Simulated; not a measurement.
## Single-point calculation, with input and output: MgCd$_{3}$Te$_{4}$

The run: single-point calculation of MgCd$_{3}$Te$_{4}$ (P3m1, 8 atoms in the cell). Method and program: DFT r2SCAN, scalar-relativistic, plane waves, PAW, no spin polarisation.

The structure was made by a generator, so it may or may not be a known phase.

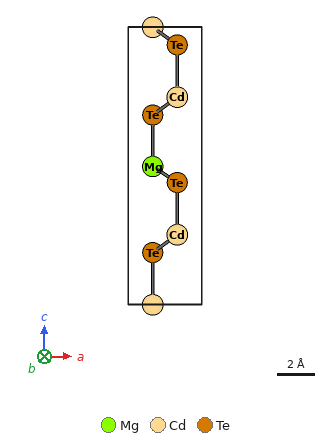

Figure 1. The input geometry (ball-and-stick view of the cell of the calculation, along the b axis). An atom can appear more than once, as a periodic image. Near neighbours in the periodic cell (some may lie outside the picture): Mg has 4 Te at 2.83 Å; Cd has 4 Te at 2.86 to 2.87 Å; Te has 4 Cd at 2.86 to 2.87 Å; Te has 3 Cd at 2.86 Å and 1 Mg at 2.83 Å; Te has 1 Cd at 2.87 Å and 3 Mg at 2.83 Å.

## The input
```yaml
crystal:
  lattice:
    - [4.6605771203, 2.89e-08, 0.0]
    - [-2.3302885851, 4.036178168, 0.0]
    - [0.0, 0.0, 15.2376581]
  atoms:
    - { symbol: Mg, position: [0.3333333333, 0.6666666667, 0.497279] }
    - { symbol: Cd, position: [0.3333333333, 0.6666666667, 0.998942] }
    - { symbol: Cd, position: [0.6666666667, 0.3333333333, 0.251367] }
    - { symbol: Cd, position: [0.6666666667, 0.3333333333, 0.747157] }
    - { symbol: Te, position: [0.3333333333, 0.6666666667, 0.187318] }
    - { symbol: Te, position: [0.3333333333, 0.6666666667, 0.682907] }
    - { symbol: Te, position: [0.6666666667, 0.3333333333, 0.439666] }
    - { symbol: Te, position: [0.6666666667, 0.3333333333, 0.935365] }
basis:
  ecutwfc: 500
kpoints:
  mp_grid: { grid: [6, 6, 2] }
hamiltonian:
  xc: r2scan
scf:
  occupations: { method: gaussian, width: 0.02 }
output:
  forces: false
  stress: false
  eigenvalues: true
  eigenstates:
    kpoints:
      - [0.0, 0.0, 0.0]
      - [0.014835078, -0.007417539, 0.0]
      - [-0.014835078, 0.007417539, 0.0]
      - [0.0, 0.012847554, 0.0]
      - [0.0, -0.012847554, 0.0]
      - [0.0, 0.0, 0.048502972]
      - [0.0, 0.0, -0.048502972]
      - [0.010489984, 0.003839601, 0.0]
      - [-0.010489984, -0.003839601, 0.0]
      - [0.010489984, -0.005244992, 0.034296781]
      - [-0.010489984, 0.005244992, -0.034296781]
      - [0.0, 0.009084593, 0.034296781]
      - [0.0, -0.009084593, -0.034296781]
      - [0.008565036, 0.003135021, 0.028003204]
      - [-0.008565036, -0.003135021, -0.028003204]
      - [0.0, 0.0, 0.0]
      - [0.014835078, -0.007417539, 0.0]
      - [-0.014835078, 0.007417539, 0.0]
      - [0.0, 0.012847554, 0.0]
      - [0.0, -0.012847554, 0.0]
      - [0.0, 0.0, 0.048502972]
      - [0.0, 0.0, -0.048502972]
      - [0.010489984, 0.003839601, 0.0]
      - [-0.010489984, -0.003839601, 0.0]
      - [0.010489984, -0.005244992, 0.034296781]
      - [-0.010489984, 0.005244992, -0.034296781]
      - [0.0, 0.009084593, 0.034296781]
      - [0.0, -0.009084593, -0.034296781]
      - [0.008565036, 0.003135021, 0.028003204]
      - [-0.008565036, -0.003135021, -0.028003204]
    e_range: [-2.915025, 2.915025]
checkpoint:
  read: start.run
  write: ck
  compress: false
  write_wavefunctions: false
  write_every: 100000
```

Machine: 4 threads of Intel Xeon (Sapphire Rapids), 64 GiB of memory available, shared host.

Launch command:
```bash
dft run input.yaml --threads 4 --pin off --max-ram 8192MiB --backend cpu --events-out ev --progress --plain --runs-dir out
```

## The program's output
```
Engine: dft, x86_64-unknown-linux-gnu
Pseudopotentials: kind: paw
Pseudopotential: Mg, paw, valence charge 10, recommended cutoff 500 eV (meta_gga), Mg.paw
Pseudopotential: Cd, paw, valence charge 20, recommended cutoff 500 eV (meta_gga), Cd.paw
Pseudopotential: Te, paw, valence charge 16, recommended cutoff 500 eV (meta_gga), Te.paw
Functional definition: r2SCAN
  parameter k0 = 0.174
  parameter k1 = 0.065
  parameter a1 = 4.9479
  exchange = r2scan_x(k0 = k0, k1 = k1, a1 = a1)
  correlation = r2scan_c
Crystal: 8 atoms, lattice volume = 286.634 Å³
Basis set: ecut = 500 eV, 7333 PW (Γ), exchange–correlation on 144×144×480 points (64 copies of the dense FFT grid, shifted against one another)
Bands: 81, of which v1, the nominal top of the filled ones, is band 67 counted from 1 (66 counted from 0)
Symmetry: 6 space group operations
Space group: P3m1 (ITA 156), of the structure as read, at distance tolerance 6.6e-5 Å
k-points: 14 of 72 (time reversal used)
Non-local potential: Mg, projectors of the file, l = 0: 3, l = 1: 2, l = 2: 1
Non-local potential: Cd, projectors of the file, l = 0: 3, l = 1: 2, l = 2: 2, l = 3: 1
Non-local potential: Te, projectors of the file, l = 0: 2, l = 1: 2, l = 2: 2, l = 3: 2
PAW form: soft (Blöchl's): semilocal exchange-correlation on the pseudo side does not see the compensation charge
PAW frozen core: Mg, regenerated for the run's functional (the file was generated under x = pbe(κ = 0.804, μ = 0.2195149727645171), c = pbe(β = 0.06672455060314922))
PAW frozen core: Cd, regenerated for the run's functional (the file was generated under x = pbe(κ = 0.804, μ = 0.2195149727645171), c = pbe(β = 0.06672455060314922))
PAW frozen core: Te, regenerated for the run's functional (the file was generated under x = pbe(κ = 0.804, μ = 0.2195149727645171), c = pbe(β = 0.06672455060314922))
PAW one-centre angular grid: Mg, 302 points (default); XC on 224 Gauss nodes
PAW one-centre angular grid: Cd, 590 points (default); XC on 160 Gauss nodes
PAW one-centre angular grid: Te, 590 points (default); XC on 160 Gauss nodes
Initial density: read from a saved state, or passed on in memory by an earlier SCF of this step, an earlier step, the calling program or the single point that the run made first
Stability of the state it starts from, as read at its close in the unpolarized treatment: not read negative (Ritz values of 1 − χ₀K, real part plus size of imaginary part, from 0.97 to 0.99, by its mixing steps under the symmetry group of the SCF that read it)
Initial wavefunctions: pseudopotential atomic-orbital guess
Functional: x = r2scan, c = r2scan; τ floored in thin density (d = 2e-4 eV/Å³)
iter 1 solved again at ethr=1.57e-7 eV; its pass at ethr=3.10e-3 eV (dr2=2.10e-4 eV) is discarded
SCF iter   1: F=—  HF=-54715.718904 eV  |F-HF|=—  |Δ(HF+E_count)|=         —  Δρ=1.66e-6  dr2=1.12e-8  dr2_τ=2.58e-10  ethr=1.57e-7  ⟨swp⟩=4.0  Hψ=7990  notcnv=0
eigensolver tolerance schedule: the retry pair's looser diagonalisation over-reported the residual by 18763.06 of it (diagonalisation noise at 18.00 of the residual, at the tolerance the schedule requests for it); recorded, not acted on — ethr = c·dr2/N_el stays at c = 1.0e-1
preconditioner: auto → Resta (q_TF=auto, 2.404 Å⁻¹)  ε∞=3.4  [insulator: Δε(μ)=1.415 eV  Ē_g=11.217 eV  σ=0.020 eV  W_gap=1.00  n_scr=64 (ndim 8)  ℏωp=17.3 eV  f_vac=0.185  D(μ)=0.00/eV (n_scr^D=0)  ε∞_Penn≈3.4]
SCF iter   2: F=—  HF=-54715.718877 eV  |F-HF|=—  |Δ(HF+E_count)|=   2.69e-5  Δρ=9.12e-7  dr2=3.60e-9  dr2_τ=7.13e-11  ethr=8.34e-12  ⟨swp⟩=7.0  Hψ=4641  notcnv=0
SCF iter   3: F=-54715.718877 eV  HF=-54715.718877 eV  |F-HF|=1.01e-9  |Δ(HF+E_count)|=   3.17e-9  Δρ=4.35e-7  dr2=8.95e-10  dr2_τ=2.04e-11  ethr=2.68e-12  ⟨swp⟩=1.0  Hψ=2758  notcnv=0
SCF 1 converged in 3 iterations: F = -54715.718877 eV  dr2 = 8.95e-10
  greatest PAW one-centre occupation: 1.001 electrons in one spin orbital (limit 2), on the Cd atom at site 3 (counted from 0), in its partial waves of l = 1
NSCF: frozen V_eff on 30 k-points
SCF converged after 3 iterations
Free energy (F): -54715.718877 eV
Harris-Foulkes:  -54715.718877 eV  (|F-HF|=1.01e-9)
Internal energy: -54715.718877 eV  (E = F + TS)
E sigma→0 (E₀):  -54715.718877 eV
Fermi energy:    6.536507 eV
--- Per-component energies (eV) ---
  E_band       = -3271.618145
  E_kinetic    = 2309.506948
  E_local      = -20767.109781  (includes V_loc(G=0)·N_el)
  E_nonlocal   = -1040.785869
  E_hartree    = 10332.129951
  E_xc         = -990.810671
  E_vxc        = -1221.023715  (∫ρ·V_xc dr)
  E_paw        = -31363.407818  (= ΣΔE_a)
  E_vpaw       = -3298.403320  (= ΣTr[D̂ρ^β])
  E_aug_tail   = -0.000137  (compensation charges beyond the density's cutoff)
  E_vtau       = 81.938364  (kinetic-family band-sum trace: ∫τ·v_τ [+ j·A + Jᵃ·Aᵃ] dr)
  E_ewald      = -13194.660402
  E_core_change = -0.581098  (= ΣΔE_core)
  E_smearing   = -0.000000  (= −TS)
  E_closure    = 0.000000  (closes the sum)
  Σ components = -54715.718877   (vs F -54715.718877, Δ=0.00e0)
--- Band table (eV; the first three rows and the last of 14) ---
  k-point 0: bands = ["-98.9406", "-98.9325", "-98.9290", "-72.7327", "-59.0936", "-59.0936", "-59.0928", "-59.0853", "-59.0849", "-59.0849", "-59.0819", "-59.0819", "-59.0817", "-37.8323", "-37.8290", "-37.8290", "-30.7521", "-30.7493", "-30.7493", "-30.7459", "-30.7435", "-30.7435", "-30.7406", "-30.7406", "-30.7347", "-30.7347", "-30.6686", "-30.6686", "-30.6409", "-30.6409", "-30.6406", "-30.5719", "-30.5577", "-30.5577", "-30.5356", "-30.5356", "-5.2629", "-5.0791", "-5.0463", "-4.7849", "-2.5129", "-2.5129", "-2.4959", "-2.4959", "-2.4775", "-2.4775", "-2.4620", "-2.3304", "-2.3049", "-2.3049", "-2.2919", "-2.2919", "-2.2801", "-2.2801", "-2.0608", "1.8339", "3.1791", "3.5312", "4.9316", "4.9316", "5.3497", "5.3497", "5.5255", "5.5255", "5.7117", "5.8289", "5.8289", "7.2439", "8.0284", "8.3147", "8.9719", "10.9524", "10.9524", "11.1924", "11.2778", "11.2778", "11.3933", "11.3933", "11.3973", "11.7274", "12.0534"]
  k-point 1: bands = ["-98.9406", "-98.9325", "-98.9290", "-72.7327", "-59.0936", "-59.0936", "-59.0928", "-59.0853", "-59.0849", "-59.0849", "-59.0819", "-59.0819", "-59.0817", "-37.8323", "-37.8290", "-37.8290", "-30.7521", "-30.7493", "-30.7493", "-30.7459", "-30.7435", "-30.7435", "-30.7406", "-30.7406", "-30.7347", "-30.7347", "-30.6686", "-30.6686", "-30.6409", "-30.6409", "-30.6406", "-30.5719", "-30.5577", "-30.5577", "-30.5356", "-30.5356", "-5.2320", "-5.1676", "-4.9785", "-4.7950", "-2.5129", "-2.5129", "-2.4958", "-2.4958", "-2.4778", "-2.4776", "-2.4776", "-2.3049", "-2.3049", "-2.2918", "-2.2918", "-2.2826", "-2.2802", "-2.2802", "-2.0980", "2.1334", "2.4053", "4.5608", "4.9018", "4.9418", "4.9418", "5.2902", "5.2902", "5.6127", "5.6127", "5.7909", "5.7909", "7.8871", "8.0073", "8.0807", "8.9085", "10.8678", "10.9995", "10.9995", "11.0542", "11.0795", "11.0795", "11.7444", "11.7444", "11.8297", "11.8297"]
  k-point 2: bands = ["-98.9406", "-98.9325", "-98.9290", "-72.7327", "-59.0936", "-59.0936", "-59.0928", "-59.0853", "-59.0849", "-59.0849", "-59.0819", "-59.0819", "-59.0817", "-37.8323", "-37.8290", "-37.8290", "-30.7520", "-30.7494", "-30.7493", "-30.7458", "-30.7436", "-30.7435", "-30.7406", "-30.7405", "-30.7348", "-30.7347", "-30.6686", "-30.6685", "-30.6409", "-30.6409", "-30.6405", "-30.5719", "-30.5577", "-30.5577", "-30.5357", "-30.5355", "-5.1811", "-5.0211", "-4.9811", "-4.7325", "-2.4955", "-2.4843", "-2.4767", "-2.4676", "-2.4570", "-2.4507", "-2.4015", "-2.3254", "-2.3095", "-2.3042", "-2.2909", "-2.2901", "-2.2778", "-2.2495", "-2.0078", "1.9626", "3.0268", "3.3542", "4.1221", "4.5200", "4.7190", "4.7485", "4.8243", "5.1015", "5.2718", "5.5352", "5.6410", "8.2594", "8.8457", "9.0133", "9.6365", "10.4971", "10.5452", "10.7480", "11.2903", "11.3434", "11.7335", "11.8004", "11.9565", "11.9898", "12.0719"]
  k-point 13: bands = ["-98.9406", "-98.9325", "-98.9290", "-72.7327", "-59.0936", "-59.0936", "-59.0928", "-59.0853", "-59.0849", "-59.0849", "-59.0819", "-59.0819", "-59.0817", "-37.8323", "-37.8291", "-37.8291", "-30.7518", "-30.7494", "-30.7493", "-30.7456", "-30.7436", "-30.7435", "-30.7404", "-30.7404", "-30.7346", "-30.7346", "-30.6684", "-30.6684", "-30.6410", "-30.6409", "-30.6403", "-30.5716", "-30.5579", "-30.5577", "-30.5355", "-30.5354", "-4.8680", "-4.8645", "-4.7532", "-4.5168", "-2.4611", "-2.4268", "-2.4229", "-2.4176", "-2.3961", "-2.3137", "-2.3106", "-2.3084", "-2.3071", "-2.3000", "-2.2895", "-2.2876", "-1.9085", "-1.8258", "-1.8151", "1.9855", "2.0135", "2.0202", "2.6838", "3.1893", "3.2525", "3.9658", "4.0593", "4.4009", "4.4073", "4.4792", "4.4815", "9.6235", "9.6642", "9.7186", "9.9009", "10.0933", "10.5851", "11.8739", "11.9805", "12.0058", "12.0514", "12.2639", "12.4138", "13.6395", "13.6801"]
```

## Key numbers

- outcome: converged
- space group (tolerance 0.01 Å): P3m1 (156)
- electrons treated: 134
- free energy: −54715.7189 eV
- Fermi energy: 6.537 eV
- gap on the k-point mesh: 1.42 eV
- wall time: 24 s (CPU time 95 s)
- peak memory: 1.7 GiB
